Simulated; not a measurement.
# Li vacancy in Li₂O: how the atoms around it move

A Li vacancy in Li₂O, a crystal with space group Fm3̄m: neutral, in a supercell of 95 atoms whose total spin moment was set to 1 μB. The atoms were relaxed with PBE.

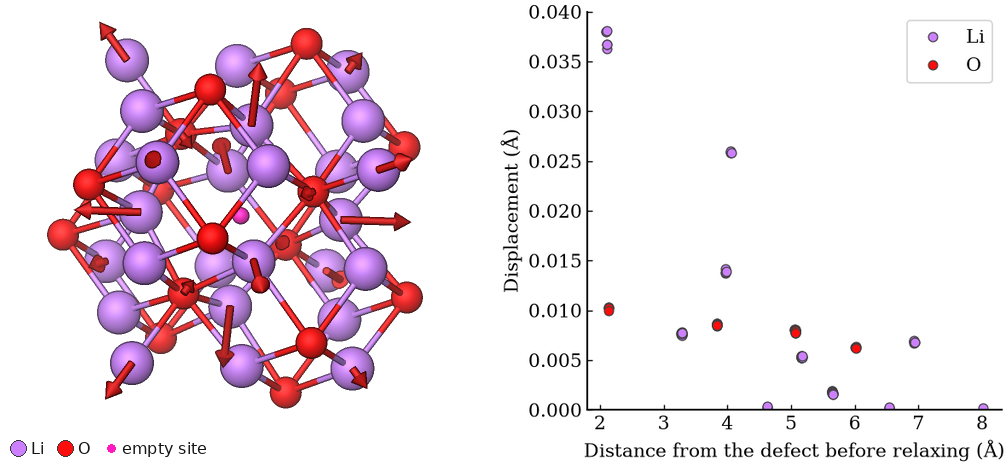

Left: the surroundings of the defect before relaxing, with arrows 39 times as long as the displacements. Right: how far each atom moves.

The nearest neighbours of the empty site are six Li and four O. Their distance from it grows from 2.12 to 2.13 Å on average. The largest displacement is 0.04 Å; beyond 4.6 Å, half the shortest distance between a defect and its periodic image, no atom moves by more than 0.01 Å.

Run time: 40 s on 4 threads of Arm Neoverse V2, shared host (relaxation of atoms, from a saved state, PBE, spin-polarised, Li63O32, 95 atoms, k-mesh 1×1×1, cutoff 420 eV). The earlier runs whose files it reads are not counted.
